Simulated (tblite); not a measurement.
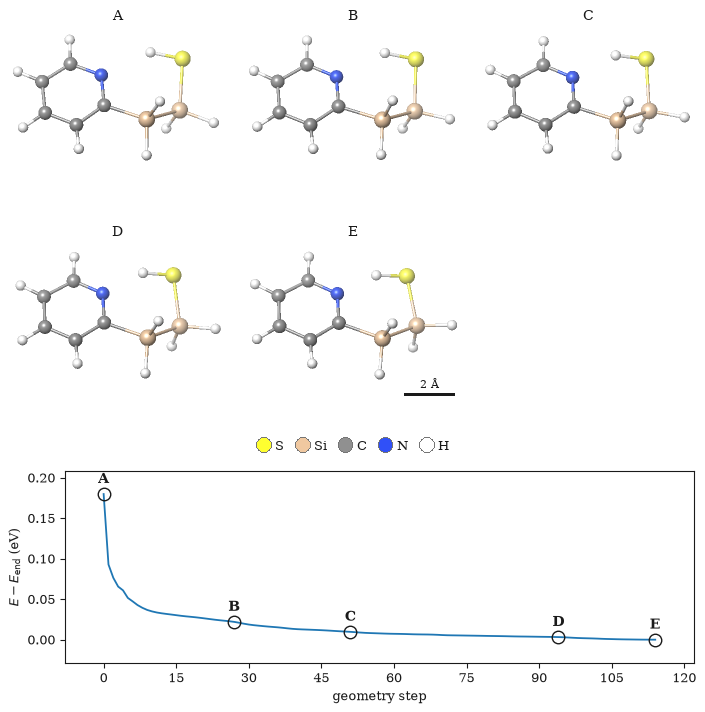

Frames of a relaxation of C5H9NSSi2, marked on the history of the run. The picture is a ball-and-stick view, seen at a tilt.

Computed with GFN2-xTB geometry optimisation, gas phase (tblite 0.8.0). 

### Describe the path.

The atom that moves furthest after the best rigid fit is an H atom (0.58 Å). Largest moves by element: H 0.58 Å, S 0.47 Å, Si 0.15 Å, N 0.14 Å, C 0.13 Å. Some distances before and after: C–Si 1.849 → 1.900 Å, C–N 1.357 → 1.321 Å, H–Si 1.498 → 1.468 Å, H–Si 1.483 → 1.461 Å. Bond angles that change, for instance: C–Si–H 110.8° → 106.2°, S–Si–H 108.5° → 104.2°, Si–Si–H 110.2° → 114.3°. Among other motions, torsion angles change about S–Si by about 20°, Si–Si by about 20°. Over 114 geometry steps the energy falls by 0.180 eV. Cost: 2 s on 1 thread of Arm Neoverse N1, with other jobs on the host. From step 0 to 27: an H atom moves most (0.20 Å), energy −0.158 eV. From step 27 to 51: an H atom moves most (0.25 Å), energy −0.012 eV. From step 51 to 94: an H atom moves most (0.20 Å), energy −0.006 eV. From step 94 to 114: an H atom moves most (0.26 Å), energy −0.003 eV.

```csv
step,"E − E(0), eV"
0,0.0000
1,-0.0870
2,-0.1035
3,-0.1143
4,-0.1189
5,-0.1283
6,-0.1325
7,-0.1371
8,-0.1405
9,-0.1431
10,-0.1449
15,-0.1496
21,-0.1536
26,-0.1571
32,-0.1625
37,-0.1652
43,-0.1676
48,-0.1692
54,-0.1714
59,-0.1725
65,-0.1733
70,-0.1741
76,-0.1748
81,-0.1753
87,-0.1760
92,-0.1764
98,-0.1778
103,-0.1788
109,-0.1796
114,-0.1798
```
